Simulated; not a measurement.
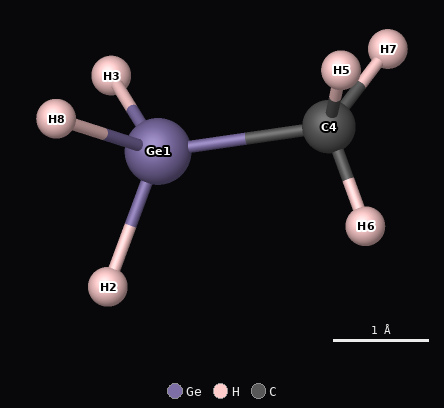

Figure 1. The input geometry (ball-and-stick view, seen at an oblique angle; atoms are numbered from 1 in the order of the input). Sticks mark near contacts.

Molecular dynamics, with input and output: CH6Ge (part 1 of 5)

System: CH6Ge.
Method: RKS CAM-B3LYP/def2-SVP.

It belongs to a series of runs on one base structure; here: dynamics from the last frame of an earlier run. Figures and captions count atoms from 1; the log counts them from 0 in places.

The input:
```yaml
crystal:
  periodic: [false, false, false]
  atoms:
    - { symbol: Ge, position_ang: [-0.017104, -0.034929, -0.175868] }
    - { symbol: H, position_ang: [0.073157, -0.445716, 1.286148] }
    - { symbol: H, position_ang: [1.40313, 0.057374, -0.781889] }
    - { symbol: C, position_ang: [-1.186248, 1.357848, -0.638764] }
    - { symbol: H, position_ang: [-1.999296, 1.0342, -1.347372] }
    - { symbol: H, position_ang: [-1.592837, 1.679292, 0.355424] }
    - { symbol: H, position_ang: [-0.815181, 2.161083, -1.429685] }
    - { symbol: H, position_ang: [-0.700561, -1.609723, -0.58655] }
basis:
  gaussian: { orbitals: def2-SVP }
hamiltonian:
  xc: cam_b3lyp
md:
  timestep: 0.5
  n_steps: 150
  ensemble: nve
  temperature: 500.0
  initial_velocities: maxwell_boltzmann
  seed: 964762
  masses: [{ species: H, mass: 10.0 }]
```

Machine: 2 threads of Arm Neoverse V2, 24 GiB of memory available, shared host.

Launch command:
```bash
dft run input.yaml --threads 2 --pin off --max-ram 3072MiB --backend cpu --events-out ev --progress --plain --runs-dir out
```

Log:
```
Engine: dft, aarch64-unknown-linux-gnu
Functional definition: CAM-B3LYP
  parameter alpha = 0.19
  parameter beta = 0.46
  parameter omega = 0.33/bohr
  parameter ac = 0.81
  exchange = (1 - alpha - beta)*b88_x + beta*b88_x_sr(omega) + alpha*exact_x + beta*exact_x_lr(omega)
  correlation = (1 - ac)*vwn5_c + ac*lyp_c
837 factors; integrals over basis functions are off by at most 3.9e-4 eV
255 factors; integrals over basis functions are off by at most 1.4e-6 eV
mean field evaluation 1: about -57643.9501 eV, gradient 3.5e1 eV
mean field evaluation 2: about -57644.0969 eV, gradient 3.3e1 eV
mean field evaluation 4: about -57646.4779 eV, gradient 2.9e-1 eV
mean field evaluation 8: about -57646.4829 eV, gradient 6.0e-3 eV
mean field -57646.48290046 eV, -2118.4691724024 hartree, gradient 2.3e-5 eV, S^2 0.000000; 0 other end points of the search recorded, 0 dependent functions left out
the calculation of the forces begins
reference -57646.48301369 eV, -2118.4691765634 hartree; 22, 22 occupied and 54, 54 virtual orbitals, 837 factors
md step     0: t =     0.00 fs  T =   500.0 K  F+E_penalty+E_count = -57646.48290046 eV  E_kin = 0.387780 eV  conserved = -57646.09512046 eV  (22 SCF iters)
these checks for a lower state are left out or cut short: starts, cluster_reference, orbital_swaps, neighbouring_geometries, increment
837 factors; integrals over basis functions are off by at most 3.9e-4 eV
255 factors; integrals over basis functions are off by at most 1.4e-6 eV
mean field evaluation 16: about -57646.4707 eV, gradient 2.0e-4 eV
mean field -57646.47065631 eV, -2118.4687224381 hartree, gradient 2.1e-5 eV, S^2 0.000000; 0 other end points of the search recorded, 0 dependent functions left out
the calculation of the forces begins
reference -57646.47076958 eV, -2118.4687266008 hartree; 22, 22 occupied and 54, 54 virtual orbitals, 837 factors
md step     1: t =     0.50 fs  T =   484.2 K  F+E_penalty+E_count = -57646.47065631 eV  E_kin = 0.375562 eV  conserved = -57646.09509395 eV  (21 SCF iters)
[... from here on the SCF iterations and repeated set-up lines of each step are left out, up to the last step ...]
md step     2: t =     1.00 fs  T =   475.1 K  F+E_penalty+E_count = -57646.46353012 eV  E_kin = 0.368453 eV  conserved = -57646.09507714 eV  (21 SCF iters)
md step     3: t =     1.50 fs  T =   472.8 K  F+E_penalty+E_count = -57646.46178418 eV  E_kin = 0.366714 eV  conserved = -57646.09507064 eV  (21 SCF iters)
md step     4: t =     2.00 fs  T =   477.6 K  F+E_penalty+E_count = -57646.46551655 eV  E_kin = 0.370442 eV  conserved = -57646.09507468 eV  (21 SCF iters)
md step     5: t =     2.50 fs  T =   489.4 K  F+E_penalty+E_count = -57646.47465783 eV  E_kin = 0.379569 eV  conserved = -57646.09508912 eV  (21 SCF iters)
md step     6: t =     3.00 fs  T =   507.8 K  F+E_penalty+E_count = -57646.48897327 eV  E_kin = 0.393860 eV  conserved = -57646.09511347 eV  (21 SCF iters)
md step     7: t =     3.50 fs  T =   532.4 K  F+E_penalty+E_count = -57646.50807073 eV  E_kin = 0.412924 eV  conserved = -57646.09514720 eV  (21 SCF iters)
md step     8: t =     4.00 fs  T =   562.5 K  F+E_penalty+E_count = -57646.53141329 eV  E_kin = 0.436225 eV  conserved = -57646.09518875 eV  (22 SCF iters)
md step     9: t =     4.50 fs  T =   597.1 K  F+E_penalty+E_count = -57646.55833994 eV  E_kin = 0.463103 eV  conserved = -57646.09523675 eV  (22 SCF iters)
md step    10: t =     5.00 fs  T =   635.4 K  F+E_penalty+E_count = -57646.58809010 eV  E_kin = 0.492801 eV  conserved = -57646.09528931 eV  (22 SCF iters)
md step    11: t =     5.50 fs  T =   676.3 K  F+E_penalty+E_count = -57646.61983470 eV  E_kin = 0.524491 eV  conserved = -57646.09534419 eV  (22 SCF iters)
md step    12: t =     6.00 fs  T =   718.6 K  F+E_penalty+E_count = -57646.65271191 eV  E_kin = 0.557313 eV  conserved = -57646.09539888 eV  (22 SCF iters)
md step    13: t =     6.50 fs  T =   761.3 K  F+E_penalty+E_count = -57646.68586718 eV  E_kin = 0.590416 eV  conserved = -57646.09545076 eV  (25 SCF iters)
md step    14: t =     7.00 fs  T =   803.3 K  F+E_penalty+E_count = -57646.71849560 eV  E_kin = 0.622998 eV  conserved = -57646.09549715 eV  (25 SCF iters)
md step    15: t =     7.50 fs  T =   843.7 K  F+E_penalty+E_count = -57646.74988490 eV  E_kin = 0.654350 eV  conserved = -57646.09553514 eV  (25 SCF iters)
md step    16: t =     8.00 fs  T =   881.8 K  F+E_penalty+E_count = -57646.77945859 eV  E_kin = 0.683895 eV  conserved = -57646.09556342 eV  (25 SCF iters)
md step    17: t =     8.50 fs  T =   917.1 K  F+E_penalty+E_count = -57646.80680814 eV  E_kin = 0.711230 eV  conserved = -57646.09557818 eV  (25 SCF iters)
md step    18: t =     9.00 fs  T =   949.2 K  F+E_penalty+E_count = -57646.83172672 eV  E_kin = 0.736147 eV  conserved = -57646.09557939 eV  (25 SCF iters)
md step    19: t =     9.50 fs  T =   978.2 K  F+E_penalty+E_count = -57646.85421977 eV  E_kin = 0.758653 eV  conserved = -57646.09556704 eV  (23 SCF iters)
md step    20: t =    10.00 fs  T =  1004.4 K  F+E_penalty+E_count = -57646.87450408 eV  E_kin = 0.778962 eV  conserved = -57646.09554243 eV  (25 SCF iters)
md step    21: t =    10.50 fs  T =  1028.3 K  F+E_penalty+E_count = -57646.89298502 eV  E_kin = 0.797477 eV  conserved = -57646.09550760 eV  (25 SCF iters)
md step    22: t =    11.00 fs  T =  1050.5 K  F+E_penalty+E_count = -57646.91021618 eV  E_kin = 0.814748 eV  conserved = -57646.09546793 eV  (25 SCF iters)
md step    23: t =    11.50 fs  T =  1072.0 K  F+E_penalty+E_count = -57646.92683251 eV  E_kin = 0.831405 eV  conserved = -57646.09542744 eV  (25 SCF iters)
md step    24: t =    12.00 fs  T =  1093.5 K  F+E_penalty+E_count = -57646.94347735 eV  E_kin = 0.848085 eV  conserved = -57646.09539212 eV  (25 SCF iters)
md step    25: t =    12.50 fs  T =  1115.8 K  F+E_penalty+E_count = -57646.96071706 eV  E_kin = 0.865351 eV  conserved = -57646.09536642 eV  (25 SCF iters)
md step    26: t =    13.00 fs  T =  1139.3 K  F+E_penalty+E_count = -57646.97896553 eV  E_kin = 0.883611 eV  conserved = -57646.09535471 eV  (25 SCF iters)
md step    27: t =    13.50 fs  T =  1164.4 K  F+E_penalty+E_count = -57646.99842199 eV  E_kin = 0.903063 eV  conserved = -57646.09535888 eV  (25 SCF iters)
md step    28: t =    14.00 fs  T =  1191.0 K  F+E_penalty+E_count = -57647.01903889 eV  E_kin = 0.923660 eV  conserved = -57646.09537908 eV  (25 SCF iters)
md step    29: t =    14.50 fs  T =  1218.6 K  F+E_penalty+E_count = -57647.04052158 eV  E_kin = 0.945109 eV  conserved = -57646.09541304 eV  (25 SCF iters)
md step    30: t =    15.00 fs  T =  1246.7 K  F+E_penalty+E_count = -57647.06236261 eV  E_kin = 0.966906 eV  conserved = -57646.09545646 eV  (25 SCF iters)
md step    31: t =    15.50 fs  T =  1274.4 K  F+E_penalty+E_count = -57647.08390505 eV  E_kin = 0.988401 eV  conserved = -57646.09550444 eV  (25 SCF iters)
md step    32: t =    16.00 fs  T =  1300.8 K  F+E_penalty+E_count = -57647.10442077 eV  E_kin = 1.008870 eV  conserved = -57646.09555123 eV  (25 SCF iters)
md step    33: t =    16.50 fs  T =  1325.0 K  F+E_penalty+E_count = -57647.12319429 eV  E_kin = 1.027602 eV  conserved = -57646.09559260 eV  (25 SCF iters)
md step    34: t =    17.00 fs  T =  1346.1 K  F+E_penalty+E_count = -57647.13959112 eV  E_kin = 1.043967 eV  conserved = -57646.09562429 eV  (25 SCF iters)
md step    35: t =    17.50 fs  T =  1363.5 K  F+E_penalty+E_count = -57647.15311063 eV  E_kin = 1.057464 eV  conserved = -57646.09564703 eV  (25 SCF iters)
md step    36: t =    18.00 fs  T =  1376.7 K  F+E_penalty+E_count = -57647.16339931 eV  E_kin = 1.067739 eV  conserved = -57646.09566059 eV  (25 SCF iters)
md step    37: t =    18.50 fs  T =  1385.5 K  F+E_penalty+E_count = -57647.17024404 eV  E_kin = 1.074577 eV  conserved = -57646.09566690 eV  (25 SCF iters)
md step    38: t =    19.00 fs  T =  1389.8 K  F+E_penalty+E_count = -57647.17353997 eV  E_kin = 1.077870 eV  conserved = -57646.09566978 eV  (23 SCF iters)
md step    39: t =    19.50 fs  T =  1389.4 K  F+E_penalty+E_count = -57647.17324281 eV  E_kin = 1.077571 eV  conserved = -57646.09567208 eV  (25 SCF iters)
md step    40: t =    20.00 fs  T =  1384.4 K  F+E_penalty+E_count = -57647.16932351 eV  E_kin = 1.073647 eV  conserved = -57646.09567608 eV  (25 SCF iters)
md step    41: t =    20.50 fs  T =  1374.6 K  F+E_penalty+E_count = -57647.16173259 eV  E_kin = 1.066050 eV  conserved = -57646.09568305 eV  (25 SCF iters)
md step    42: t =    21.00 fs  T =  1359.9 K  F+E_penalty+E_count = -57647.15038233 eV  E_kin = 1.054690 eV  conserved = -57646.09569249 eV  (25 SCF iters)
md step    43: t =    21.50 fs  T =  1340.3 K  F+E_penalty+E_count = -57647.13515221 eV  E_kin = 1.039449 eV  conserved = -57646.09570275 eV  (25 SCF iters)
md step    44: t =    22.00 fs  T =  1315.4 K  F+E_penalty+E_count = -57647.11591413 eV  E_kin = 1.020203 eV  conserved = -57646.09571106 eV  (25 SCF iters)
md step    45: t =    22.50 fs  T =  1285.3 K  F+E_penalty+E_count = -57647.09257347 eV  E_kin = 0.996859 eV  conserved = -57646.09571460 eV  (25 SCF iters)
md step    46: t =    23.00 fs  T =  1249.9 K  F+E_penalty+E_count = -57647.06511381 eV  E_kin = 0.969405 eV  conserved = -57646.09570864 eV  (25 SCF iters)
md step    47: t =    23.50 fs  T =  1209.4 K  F+E_penalty+E_count = -57647.03364842 eV  E_kin = 0.937955 eV  conserved = -57646.09569344 eV  (25 SCF iters)
md step    48: t =    24.00 fs  T =  1164.0 K  F+E_penalty+E_count = -57646.99844709 eV  E_kin = 0.902781 eV  conserved = -57646.09566615 eV  (25 SCF iters)
md step    49: t =    24.50 fs  T =  1114.5 K  F+E_penalty+E_count = -57646.95996155 eV  E_kin = 0.864335 eV  conserved = -57646.09562687 eV  (25 SCF iters)
md step    50: t =    25.00 fs  T =  1061.5 K  F+E_penalty+E_count = -57646.91882524 eV  E_kin = 0.823248 eV  conserved = -57646.09557685 eV  (25 SCF iters)
md step    51: t =    25.50 fs  T =  1006.1 K  F+E_penalty+E_count = -57646.87583603 eV  E_kin = 0.780318 eV  conserved = -57646.09551790 eV  (25 SCF iters)
md step    52: t =    26.00 fs  T =   949.6 K  F+E_penalty+E_count = -57646.83192461 eV  E_kin = 0.736471 eV  conserved = -57646.09545324 eV  (25 SCF iters)
md step    53: t =    26.50 fs  T =   893.2 K  F+E_penalty+E_count = -57646.78810893 eV  E_kin = 0.692722 eV  conserved = -57646.09538658 eV  (24 SCF iters)
md step    54: t =    27.00 fs  T =   838.3 K  F+E_penalty+E_count = -57646.74544092 eV  E_kin = 0.650120 eV  conserved = -57646.09532090 eV  (24 SCF iters)
md step    55: t =    27.50 fs  T =   786.1 K  F+E_penalty+E_count = -57646.70495330 eV  E_kin = 0.609693 eV  conserved = -57646.09525984 eV  (24 SCF iters)
md step    56: t =    28.00 fs  T =   738.0 K  F+E_penalty+E_count = -57646.66760583 eV  E_kin = 0.572399 eV  conserved = -57646.09520664 eV  (24 SCF iters)
md step    57: t =    28.50 fs  T =   695.1 K  F+E_penalty+E_count = -57646.63423801 eV  E_kin = 0.539075 eV  conserved = -57646.09516350 eV  (23 SCF iters)
md step    58: t =    29.00 fs  T =   658.1 K  F+E_penalty+E_count = -57646.60553198 eV  E_kin = 0.510400 eV  conserved = -57646.09513231 eV  (22 SCF iters)
md step    59: t =    29.50 fs  T =   627.8 K  F+E_penalty+E_count = -57646.58198495 eV  E_kin = 0.486871 eV  conserved = -57646.09511380 eV  (22 SCF iters)
md step    60: t =    30.00 fs  T =   604.4 K  F+E_penalty+E_count = -57646.56389482 eV  E_kin = 0.468787 eV  conserved = -57646.09510821 eV  (22 SCF iters)
md step    61: t =    30.50 fs  T =   588.3 K  F+E_penalty+E_count = -57646.55135688 eV  E_kin = 0.456242 eV  conserved = -57646.09511493 eV  (22 SCF iters)
md step    62: t =    31.00 fs  T =   579.1 K  F+E_penalty+E_count = -57646.54427202 eV  E_kin = 0.449139 eV  conserved = -57646.09513285 eV  (22 SCF iters)
md step    63: t =    31.50 fs  T =   576.6 K  F+E_penalty+E_count = -57646.54236399 eV  E_kin = 0.447204 eV  conserved = -57646.09516018 eV  (22 SCF iters)
md step    64: t =    32.00 fs  T =   580.2 K  F+E_penalty+E_count = -57646.54520468 eV  E_kin = 0.450010 eV  conserved = -57646.09519503 eV  (22 SCF iters)
md step    65: t =    32.50 fs  T =   589.3 K  F+E_penalty+E_count = -57646.55224373 eV  E_kin = 0.457008 eV  conserved = -57646.09523525 eV  (22 SCF iters)
md step    66: t =    33.00 fs  T =   602.9 K  F+E_penalty+E_count = -57646.56284133 eV  E_kin = 0.467563 eV  conserved = -57646.09527872 eV  (24 SCF iters)
md step    67: t =    33.50 fs  T =   620.2 K  F+E_penalty+E_count = -57646.57630102 eV  E_kin = 0.480978 eV  conserved = -57646.09532347 eV  (24 SCF iters)
md step    68: t =    34.00 fs  T =   640.2 K  F+E_penalty+E_count = -57646.59190085 eV  E_kin = 0.496533 eV  conserved = -57646.09536779 eV  (24 SCF iters)
md step    69: t =    34.50 fs  T =   662.1 K  F+E_penalty+E_count = -57646.60892047 eV  E_kin = 0.513510 eV  conserved = -57646.09540998 eV  (24 SCF iters)
md step    70: t =    35.00 fs  T =   684.9 K  F+E_penalty+E_count = -57646.62666462 eV  E_kin = 0.531215 eV  conserved = -57646.09544956 eV  (24 SCF iters)
md step    71: t =    35.50 fs  T =   707.9 K  F+E_penalty+E_count = -57646.64447795 eV  E_kin = 0.548992 eV  conserved = -57646.09548572 eV  (24 SCF iters)
md step    72: t =    36.00 fs  T =   730.1 K  F+E_penalty+E_count = -57646.66175590 eV  E_kin = 0.566238 eV  conserved = -57646.09551837 eV  (24 SCF iters)
md step    73: t =    36.50 fs  T =   750.9 K  F+E_penalty+E_count = -57646.67794810 eV  E_kin = 0.582400 eV  conserved = -57646.09554771 eV  (24 SCF iters)
md step    74: t =    37.00 fs  T =   769.7 K  F+E_penalty+E_count = -57646.69255718 eV  E_kin = 0.596983 eV  conserved = -57646.09557414 eV  (25 SCF iters)
md step    75: t =    37.50 fs  T =   785.9 K  F+E_penalty+E_count = -57646.70513435 eV  E_kin = 0.609536 eV  conserved = -57646.09559807 eV  (25 SCF iters)
md step    76: t =    38.00 fs  T =   799.0 K  F+E_penalty+E_count = -57646.71527482 eV  E_kin = 0.619655 eV  conserved = -57646.09561992 eV  (25 SCF iters)
md step    77: t =    38.50 fs  T =   808.4 K  F+E_penalty+E_count = -57646.72261561 eV  E_kin = 0.626976 eV  conserved = -57646.09563943 eV  (23 SCF iters)
md step    78: t =    39.00 fs  T =   813.8 K  F+E_penalty+E_count = -57646.72684048 eV  E_kin = 0.631185 eV  conserved = -57646.09565591 eV  (25 SCF iters)
md step    79: t =    39.50 fs  T =   814.9 K  F+E_penalty+E_count = -57646.72769307 eV  E_kin = 0.632025 eV  conserved = -57646.09566790 eV  (25 SCF iters)
md step    80: t =    40.00 fs  T =   811.4 K  F+E_penalty+E_count = -57646.72500014 eV  E_kin = 0.629327 eV  conserved = -57646.09567311 eV  (25 SCF iters)
md step    81: t =    40.50 fs  T =   803.3 K  F+E_penalty+E_count = -57646.71870409 eV  E_kin = 0.623035 eV  conserved = -57646.09566922 eV  (25 SCF iters)
md step    82: t =    41.00 fs  T =   790.7 K  F+E_penalty+E_count = -57646.70889931 eV  E_kin = 0.613246 eV  conserved = -57646.09565380 eV  (25 SCF iters)
md step    83: t =    41.50 fs  T =   773.9 K  F+E_penalty+E_count = -57646.69586743 eV  E_kin = 0.600242 eV  conserved = -57646.09562501 eV  (25 SCF iters)
md step    84: t =    42.00 fs  T =   753.7 K  F+E_penalty+E_count = -57646.68010313 eV  E_kin = 0.584520 eV  conserved = -57646.09558298 eV  (25 SCF iters)
md step    85: t =    42.50 fs  T =   730.8 K  F+E_penalty+E_count = -57646.66231793 eV  E_kin = 0.566791 eV  conserved = -57646.09552716 eV  (25 SCF iters)
md step    86: t =    43.00 fs  T =   706.5 K  F+E_penalty+E_count = -57646.64342636 eV  E_kin = 0.547965 eV  conserved = -57646.09546138 eV  (25 SCF iters)
md step    87: t =    43.50 fs  T =   682.2 K  F+E_penalty+E_count = -57646.62449463 eV  E_kin = 0.529105 eV  conserved = -57646.09538986 eV  (25 SCF iters)
md step    88: t =    44.00 fs  T =   659.3 K  F+E_penalty+E_count = -57646.60666848 eV  E_kin = 0.511350 eV  conserved = -57646.09531884 eV  (25 SCF iters)
md step    89: t =    44.50 fs  T =   639.3 K  F+E_penalty+E_count = -57646.59107757 eV  E_kin = 0.495823 eV  conserved = -57646.09525478 eV  (25 SCF iters)
md step    90: t =    45.00 fs  T =   623.5 K  F+E_penalty+E_count = -57646.57873271 eV  E_kin = 0.483529 eV  conserved = -57646.09520412 eV  (25 SCF iters)
md step    91: t =    45.50 fs  T =   612.8 K  F+E_penalty+E_count = -57646.57042715 eV  E_kin = 0.475255 eV  conserved = -57646.09517230 eV  (25 SCF iters)
md step    92: t =    46.00 fs  T =   607.9 K  F+E_penalty+E_count = -57646.56665559 eV  E_kin = 0.471493 eV  conserved = -57646.09516243 eV  (25 SCF iters)
md step    93: t =    46.50 fs  T =   609.1 K  F+E_penalty+E_count = -57646.56756344 eV  E_kin = 0.472388 eV  conserved = -57646.09517551 eV  (25 SCF iters)
md step    94: t =    47.00 fs  T =   616.0 K  F+E_penalty+E_count = -57646.57293047 eV  E_kin = 0.477720 eV  conserved = -57646.09521020 eV  (25 SCF iters)
md step    95: t =    47.50 fs  T =   627.8 K  F+E_penalty+E_count = -57646.58219075 eV  E_kin = 0.486928 eV  conserved = -57646.09526323 eV  (25 SCF iters)
md step    96: t =    48.00 fs  T =   643.6 K  F+E_penalty+E_count = -57646.59448449 eV  E_kin = 0.499155 eV  conserved = -57646.09532967 eV  (23 SCF iters)
md step    97: t =    48.50 fs  T =   661.9 K  F+E_penalty+E_count = -57646.60873480 eV  E_kin = 0.513331 eV  conserved = -57646.09540346 eV  (25 SCF iters)
md step    98: t =    49.00 fs  T =   681.1 K  F+E_penalty+E_count = -57646.62374049 eV  E_kin = 0.528262 eV  conserved = -57646.09547852 eV  (25 SCF iters)
md step    99: t =    49.50 fs  T =   699.8 K  F+E_penalty+E_count = -57646.63827357 eV  E_kin = 0.542725 eV  conserved = -57646.09554881 eV  (25 SCF iters)
md step   100: t =    50.00 fs  T =   716.3 K  F+E_penalty+E_count = -57646.65117430 eV  E_kin = 0.555565 eV  conserved = -57646.09560924 eV  (25 SCF iters)
md step   101: t =    50.50 fs  T =   729.5 K  F+E_penalty+E_count = -57646.66143382 eV  E_kin = 0.565778 eV  conserved = -57646.09565539 eV  (25 SCF iters)
md step   102: t =    51.00 fs  T =   738.3 K  F+E_penalty+E_count = -57646.66826137 eV  E_kin = 0.572577 eV  conserved = -57646.09568474 eV  (25 SCF iters)
```

Time and hardware: the CAM-B3LYP/def2-SVP dynamics run behind this (8 atoms in its input) needed 3.5 min on 2 threads of Arm Neoverse V2. The machine was shared, so the time is rough. The program was a development build.
